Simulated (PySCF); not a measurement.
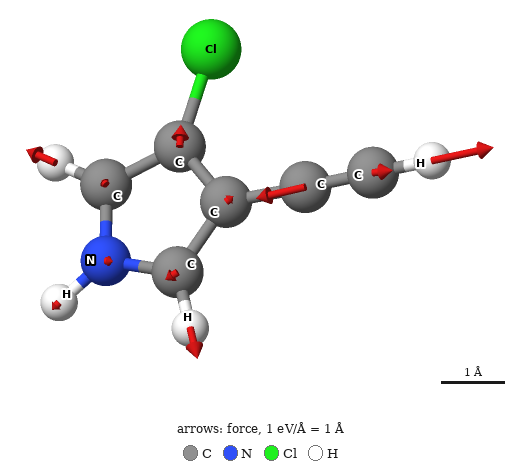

Starting geometry of C₆H₄ClN with the computed forces as red arrows. The picture is a ball-and-stick view, seen at a tilt.

The start comes from GFN2-xTB.

The calculation used PySCF 2.14.0, density-fitted response routines, PBE0-D3(BJ)/def2-SVP geometry optimisation, gas phase. 

What follows when this structure is relaxed?

It isn't relaxed: the largest force vector, on an H atom, is 1.10 eV/Å. The final displacements follow the starting forces only in part (cosine between the two patterns 0.64). The energy falls by 0.047 eV in 6 geometry steps. An H atom moves most after the best rigid fit: 0.055 Å. Largest moves by element: H 0.055 Å, C 0.029 Å, Cl 0.022 Å, N 0.004 Å. Near-neighbour distances that change, for instance: C–H 1.048 → 1.074 Å, C–H 1.070 → 1.086 Å, C–C 1.200 → 1.213 Å, C–C 1.406 → 1.417 Å. The run took roughly 2.4 core-minutes on a shared host.
